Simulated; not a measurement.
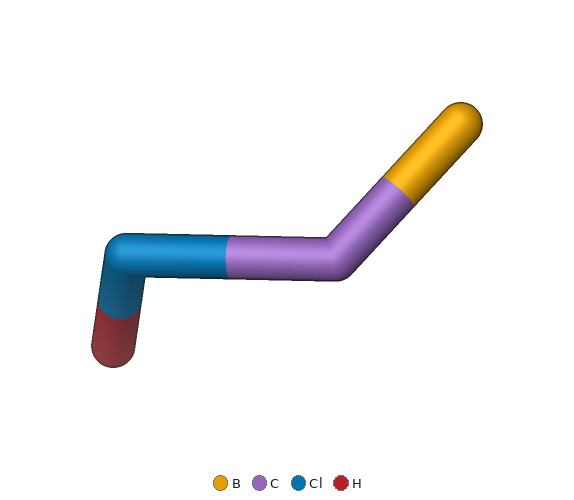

Charge +1, singlet. Computed geometry: PBE0-D4/def2-TZVP optimisation. No frequency run is at hand to confirm it as a minimum. Level of theory: RKS PBE0-D4/def2-TZVPP.

Predict the main results.

The species is CHBCl⁺.
- HOMO energy (Kohn–Sham orbital): −13.81 eV
- LUMO energy (Kohn–Sham orbital): −11.18 eV
- HOMO–LUMO gap: 2.62 eV

Run time: the PBE0-D4/def2-TZVPP run behind this (4 atoms in its input) took 1 s on 2 threads of Arm Neoverse V1. The host was shared, and the program was a development build.
